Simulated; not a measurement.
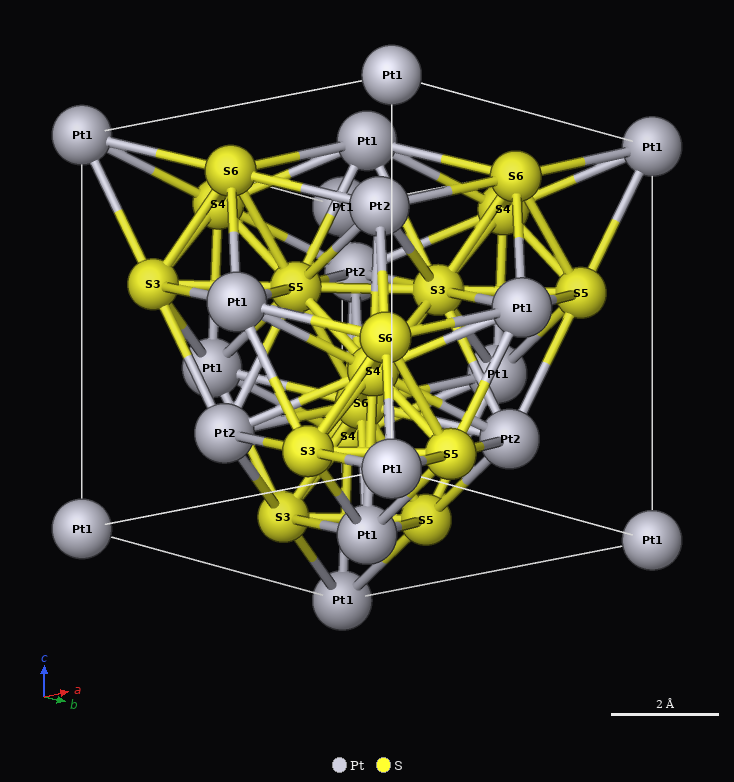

**Figure 1.** The structure as given in the input (ball-and-stick view of the cell 4 times as large as that of the calculation, set on its symmetry axes, seen at an oblique angle; atoms are numbered from 1 in the order of the input).

**Run report: PtS2, geometry relaxation (part 1 of 2)**

The run: geometry relaxation of PtS2 (Fd-3m, 6 atoms in the cell). Method and program: DFT PBE, scalar-relativistic, plane waves, PAW, no spin polarisation.

The structure was made by swapping elements on the sites of another compound; it need not be a known phase. It belongs to a series of runs on one base structure; here: cubic Laves (C15) type (Fd-3m, No. 227). Figures and captions count atoms from 1; the log counts them from 0 in places.

**Output**
```
Engine: dft, aarch64-unknown-linux-gnu
Pseudopotentials: kind: paw
Pseudopotential: Pt, paw, valence charge 18, recommended cutoff 420 eV (normal), Pt.paw
Pseudopotential: S, paw, valence charge 6, recommended cutoff 420 eV (normal), S.paw
Functional definition: PBE
  parameter kappa = 0.804
  parameter beta = 0.06672455060314922
  exchange = pbe_x(kappa = kappa, mu = beta*pi^2/3)
  correlation = pbe_c(beta = beta)
Crystal: 6 atoms, lattice volume = 110.155 Å³
Basis set: ecut = 420 eV, 2109 PW (Γ), exchange–correlation on 72×72×72 points (8 copies of the dense FFT grid, shifted against one another)
Bands: 36, of which v1, the nominal top of the filled ones, is band 30 counted from 1 (29 counted from 0)
Symmetry: 48 space group operations
Space group: Fd-3m (ITA 227), of the structure as read, at distance tolerance 4.8e-5 Å
k-points: 8 of 64
Non-local potential: Pt, projectors of the file, l = 0: 3, l = 1: 2, l = 2: 2, l = 3: 1
Non-local potential: S, projectors of the file, l = 0: 2, l = 1: 2, l = 2: 2
PAW form: soft (Blöchl's): semilocal exchange-correlation on the pseudo side does not see the compensation charge
PAW one-centre angular grid: Pt, 590 points (default); XC on 64 Gauss nodes
PAW one-centre angular grid: S, 110 points (default); XC on 64 Gauss nodes
Initial density: superposition of atomic densities (neutral atoms: chi_scale 0, normalization atom), corrected by the library's trained network
Initial wavefunctions: pseudopotential atomic-orbital guess
Functional: x = pbe(κ = 0.804, μ = 0.2195149727645171), c = pbe(β = 0.06672455060314922)
SCF iter   1: F=—  HF=-28646.126886 eV  |F-HF|=—  |Δ(HF+E_count)|=         —  Δρ=1.80e-2  dr2=9.00e-1  ethr=1.77e-3  ⟨swp⟩=5.8  Hψ=1092  notcnv=0
preconditioner: auto → Kerker (q_TF=auto, 2.466 Å⁻¹)  [metal: Δε(μ)=0.062 eV  Ē_g=5.757 eV  σ=0.100 eV  W_gap=0.34  n_scr=26 (ndim 8)  ℏωp=23.5 eV  f_vac=0.000  D(μ)=7.71/eV (n_scr^D=64)]
SCF iter   2: F=—  HF=-28646.057284 eV  |F-HF|=—  |Δ(HF+E_count)|=   6.96e-2  Δρ=7.75e-3  dr2=1.88e-1  ethr=1.50e-3  ⟨swp⟩=1.0  Hψ=352  notcnv=0
SCF iter   3: F=—  HF=-28646.040583 eV  |F-HF|=—  |Δ(HF+E_count)|=   1.67e-2  Δρ=1.42e-3  dr2=1.68e-3  ethr=3.14e-4  ⟨swp⟩=1.0  Hψ=287  notcnv=0
SCF iter   4: F=—  HF=-28646.040467 eV  |F-HF|=—  |Δ(HF+E_count)|=   1.16e-4  Δρ=7.42e-4  dr2=1.88e-3  ethr=2.79e-6  ⟨swp⟩=2.4  Hψ=505  notcnv=0
SCF iter   5: F=—  HF=-28646.040338 eV  |F-HF|=—  |Δ(HF+E_count)|=   1.29e-4  Δρ=2.99e-4  dr2=2.26e-4  ethr=2.79e-6  ⟨swp⟩=1.0  Hψ=287  notcnv=0
SCF iter   6: F=—  HF=-28646.040321 eV  |F-HF|=—  |Δ(HF+E_count)|=   1.72e-5  Δρ=2.57e-5  dr2=1.02e-6  ethr=3.76e-7  ⟨swp⟩=1.0  Hψ=287  notcnv=0
SCF iter   7: F=—  HF=-28646.040472 eV  |F-HF|=—  |Δ(HF+E_count)|=   1.51e-4  Δρ=1.24e-5  dr2=3.97e-7  ethr=1.67e-10  ⟨swp⟩=5.1  Hψ=1091  notcnv=0
SCF iter   8: F=-28646.040472 eV  HF=-28646.040472 eV  |F-HF|=3.61e-8  |Δ(HF+E_count)|=   2.23e-8  Δρ=3.84e-6  dr2=4.07e-8  ethr=1.67e-10  ⟨swp⟩=2.1  Hψ=851  notcnv=0
SCF 1 converged in 8 iterations: F = -28646.040472 eV  dr2 = 4.07e-8
  greatest PAW one-centre occupation: 1.000 electrons in one spin orbital (limit 2), on the Pt atom at site 1 (counted from 0), in its partial waves of l = 0
relax step   1: F+E_penalty+E_count = -28646.04047157 eV  Δ(F+E_penalty+E_count) = +0.000e0 eV  max|allowed force component| = 3.238e-17 eV/Å  Δτ_max = 0.0000 Å  P = -9.222 GPa  Ω = 110.155 Å³  (8 SCF iters, dr2 threshold 1.00e-7 eV, accepted)
Crystal: 6 atoms, lattice volume = 95.337 Å³
Basis set: ecut = 420 eV, 1837 PW (Γ), exchange–correlation on 72×72×72 points (8 copies of the dense FFT grid, shifted against one another)
Initial density: handed on by an earlier stage of this run
Initial wavefunctions: those handed on with the density
iter 1 solved again at ethr=1.34e-5 eV; its pass at ethr=3.10e-3 eV (dr2=8.02e-3 eV) is discarded
SCF iter   1: F=—  HF=-28646.494856 eV  |F-HF|=—  |Δ(HF+E_count)|=         —  Δρ=2.85e-3  dr2=8.00e-3  ethr=1.34e-5  ⟨swp⟩=1.9  Hψ=1587  notcnv=0
preconditioner: auto → Kerker (q_TF=auto, 2.526 Å⁻¹)  [metal: Δε(μ)=0.084 eV  Ē_g=6.517 eV  σ=0.100 eV  W_gap=0.43  n_scr=26 (ndim 8)  ℏωp=25.2 eV  f_vac=0.000  D(μ)=5.77/eV (n_scr^D=58)]
SCF iter   2: F=—  HF=-28646.494405 eV  |F-HF|=—  |Δ(HF+E_count)|=   4.51e-4  Δρ=1.75e-3  dr2=4.12e-3  ethr=1.33e-5  ⟨swp⟩=1.0  Hψ=288  notcnv=0
SCF iter   3: F=—  HF=-28646.493933 eV  |F-HF|=—  |Δ(HF+E_count)|=   4.73e-4  Δρ=2.66e-4  dr2=5.39e-5  ethr=6.87e-6  ⟨swp⟩=2.1  Hψ=452  notcnv=0
SCF iter   4: F=—  HF=-28646.493936 eV  |F-HF|=—  |Δ(HF+E_count)|=   3.37e-6  Δρ=8.17e-5  dr2=3.92e-6  ethr=8.98e-8  ⟨swp⟩=1.2  Hψ=304  notcnv=0
iter 5 did not close the SCF: its close was put off for the readings that it lacked (scf_convergence_deferred on its scf_iter line)
SCF iter   5: F=-28646.493937 eV  HF=-28646.493937 eV  |F-HF|=1.14e-8  |Δ(HF+E_count)|=   4.18e-7  Δρ=1.07e-5  dr2=6.43e-8  ethr=6.54e-9  ⟨swp⟩=2.9  Hψ=547  notcnv=0
SCF iter   6: F=-28646.493937 eV  HF=-28646.493937 eV  |F-HF|=3.95e-9  |Δ(HF+E_count)|=   3.00e-8  Δρ=2.13e-6  dr2=6.39e-9  ethr=1.07e-10  ⟨swp⟩=1.1  Hψ=864  notcnv=0
SCF 2 converged in 6 iterations: F = -28646.493937 eV  dr2 = 6.39e-9
relax step   2: F+E_penalty+E_count = -28646.49393654 eV  Δ(F+E_penalty+E_count) = -4.535e-1 eV  max|allowed force component| = 7.710e-17 eV/Å  Δτ_max = 0.0000 Å  P = +0.947 GPa  Ω = 95.337 Å³  energy of the carried Pulay correction = +1.888e-3 eV  (6 SCF iters, dr2 threshold 6.00e-7 eV, accepted)
Crystal: 6 atoms, lattice volume = 96.545 Å³
Basis set: ecut = 420 eV, 1917 PW (Γ), exchange–correlation on 72×72×72 points (8 copies of the dense FFT grid, shifted against one another)
iter 1 solved again at ethr=4.98e-8 eV; its pass at ethr=3.10e-3 eV (dr2=2.99e-5 eV) is discarded
SCF iter   1: F=—  HF=-28646.496262 eV  |F-HF|=—  |Δ(HF+E_count)|=         —  Δρ=2.72e-4  dr2=4.61e-5  ethr=4.98e-8  ⟨swp⟩=2.5  Hψ=1539  notcnv=0
preconditioner: auto → Kerker (q_TF=auto, 2.520 Å⁻¹)  [metal: Δε(μ)=0.073 eV  Ē_g=6.437 eV  σ=0.100 eV  W_gap=0.38  n_scr=26 (ndim 8)  ℏωp=25.1 eV  f_vac=0.000  D(μ)=6.28/eV (n_scr^D=58)]
SCF iter   2: F=—  HF=-28646.496284 eV  |F-HF|=—  |Δ(HF+E_count)|=   2.15e-5  Δρ=1.51e-4  dr2=1.27e-5  ethr=4.98e-8  ⟨swp⟩=1.0  Hψ=288  notcnv=0
SCF iter   3: F=—  HF=-28646.496285 eV  |F-HF|=—  |Δ(HF+E_count)|=   1.19e-6  Δρ=2.97e-5  dr2=9.93e-7  ethr=2.12e-8  ⟨swp⟩=1.4  Hψ=338  notcnv=0
iter 4 did not close the SCF: its close was put off for the readings that it lacked (scf_convergence_deferred on its scf_iter line)
SCF iter   4: F=-28646.496285 eV  HF=-28646.496285 eV  |F-HF|=1.87e-8  |Δ(HF+E_count)|=   2.02e-8  Δρ=6.06e-6  dr2=4.54e-8  ethr=1.66e-9  ⟨swp⟩=1.8  Hψ=377  notcnv=0
iter 5 did not close the SCF: its close was put off for the readings that it lacked (scf_convergence_deferred on its scf_iter line)
SCF iter   5: F=-28646.496285 eV  HF=-28646.496285 eV  |F-HF|=2.66e-10  |Δ(HF+E_count)|=  8.99e-10  Δρ=9.06e-7  dr2=8.63e-10  ethr=7.56e-11  ⟨swp⟩=2.0  Hψ=408  notcnv=0
SCF iter   6: F=-28646.496285 eV  HF=-28646.496285 eV  |F-HF|=2.91e-11  |Δ(HF+E_count)|=  2.00e-10  Δρ=2.21e-7  dr2=5.49e-11  ethr=1.44e-12  ⟨swp⟩=1.0  Hψ=769  notcnv=0
SCF 3 converged in 6 iterations: F = -28646.496285 eV  dr2 = 5.49e-11
relax step   3: F+E_penalty+E_count = -28646.49628483 eV  Δ(F+E_penalty+E_count) = -2.348e-3 eV  max|allowed force component| = 1.110e-16 eV/Å  Δτ_max = 0.0000 Å  P = -0.265 GPa  Ω = 96.545 Å³  energy of the carried Pulay correction = +1.724e-3 eV  (6 SCF iters, dr2 threshold 6.00e-7 eV, accepted)
Initial wavefunctions: pseudopotential atomic-orbital guess (no wavefunctions were taken with the density)
iter 1 solved again at ethr=8.27e-7 eV; its pass at ethr=3.10e-3 eV (dr2=4.96e-4 eV) is discarded
SCF iter   1: F=—  HF=-28646.494341 eV  |F-HF|=—  |Δ(HF+E_count)|=         —  Δρ=2.06e-4  dr2=6.26e-6  ethr=8.27e-7  ⟨swp⟩=2.9  Hψ=1759  notcnv=0
preconditioner: auto → Kerker (q_TF=auto, 2.520 Å⁻¹)  [metal: Δε(μ)=0.072 eV  Ē_g=6.437 eV  σ=0.100 eV  W_gap=0.38  n_scr=26 (ndim 8)  ℏωp=25.1 eV  f_vac=0.000  D(μ)=6.28/eV (n_scr^D=58)]
SCF iter   2: F=—  HF=-28646.494361 eV  |F-HF|=—  |Δ(HF+E_count)|=   1.94e-5  Δρ=1.07e-4  dr2=1.57e-6  ethr=1.04e-8  ⟨swp⟩=2.4  Hψ=522  notcnv=0
SCF iter   3: F=—  HF=-28646.494354 eV  |F-HF|=—  |Δ(HF+E_count)|=   6.49e-6  Δρ=6.96e-6  dr2=6.87e-9  ethr=2.62e-9  ⟨swp⟩=2.0  Hψ=504  notcnv=0
iter 4 did not close the SCF: its close was put off for the readings that it lacked (scf_convergence_deferred on its scf_iter line)
SCF iter   4: F=-28646.494354 eV  HF=-28646.494354 eV  |F-HF|=1.89e-10  |Δ(HF+E_count)|=   1.57e-8  Δρ=9.93e-7  dr2=4.26e-10  ethr=1.15e-11  ⟨swp⟩=2.0  Hψ=524  notcnv=0
iter 5 did not close the SCF: its close was put off for the readings that it lacked (scf_convergence_deferred on its scf_iter line)
SCF iter   5: F=-28646.494354 eV  HF=-28646.494354 eV  |F-HF|=1.82e-11  |Δ(HF+E_count)|=  3.09e-10  Δρ=1.58e-7  dr2=2.26e-11  ethr=1.00e-12  ⟨swp⟩=1.2  Hψ=303  notcnv=0
SCF iter   6: F=-28646.494354 eV  HF=-28646.494354 eV  |F-HF|=0.00e0  |Δ(HF+E_count)|=  3.64e-12  Δρ=2.18e-8  dr2=6.43e-13  ethr=1.00e-12  ⟨swp⟩=1.0  Hψ=608  notcnv=0
SCF 4 converged in 6 iterations: F = -28646.494354 eV  dr2 = 6.43e-13
relax step   4: F+E_penalty+E_count = -28646.49435429 eV  Δ(F+E_penalty+E_count) = +1.931e-3 eV  max|allowed force component| = 1.218e-16 eV/Å  Δτ_max = 0.0000 Å  P = -0.262 GPa  Ω = 96.545 Å³  stress off target by 2.62e-1 GPa  SCF on the basis re-selected at this cell (its energy is not comparable with the rows above)  (6 SCF iters)
```

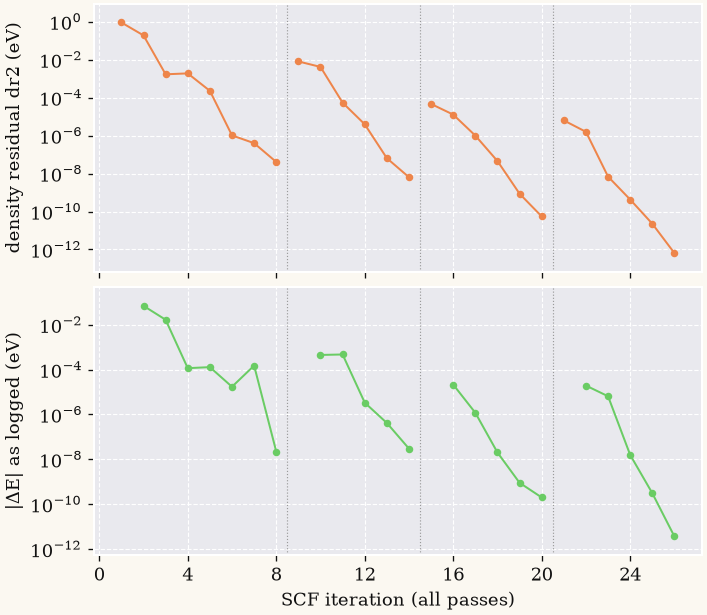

**Figure 2.** Convergence of the self-consistent field: density residual dr2 and size of the energy change against the SCF iteration. The dotted lines part the SCF passes of the relaxation: geometry steps, rejected trials and re-solves on a re-selected basis. The passes take 8, 6, 6 and 6 iterations.

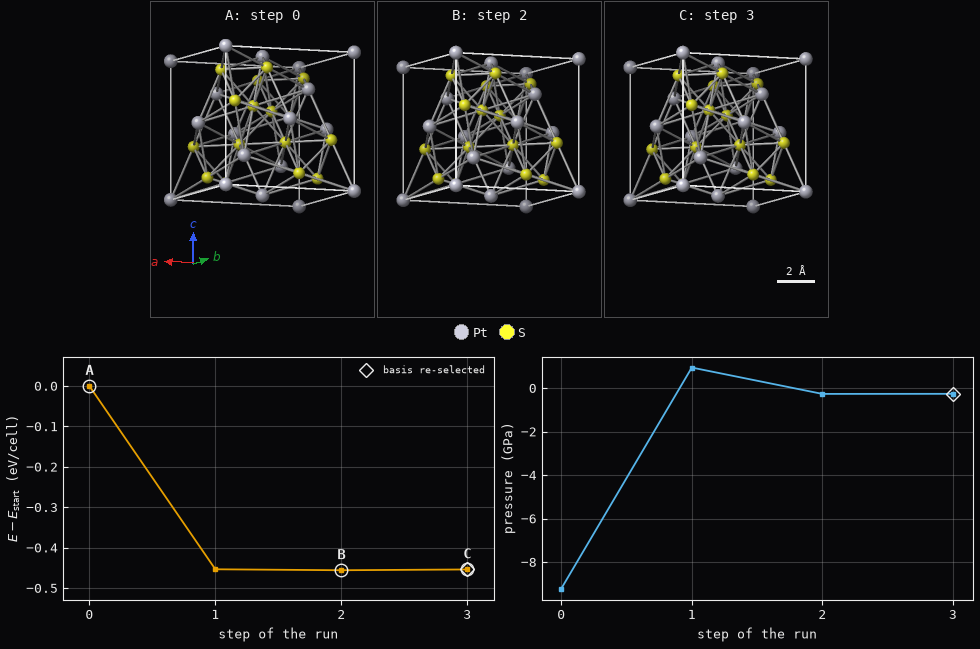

**Figure 3.** Frames of the relaxation (ball-and-stick view of the cell 4 times as large as that of the calculation, set on its symmetry axes, seen at an oblique angle) above the curves, on which the letters mark them (the first geometry is step 0 here and step 1 in the log).

Time and hardware: the PBE cell relaxation behind this (6 atoms in its input) took 8.1 s of wall time on one thread of Arm Neoverse V2, with a peak memory of 0.35 GiB. The command was `dft run input.yaml --threads 1 --pin off --max-ram 2560MiB --backend cpu --events-out ev --progress --plain --runs-dir out`. The host was shared, so the time is rough. The program was a development build.
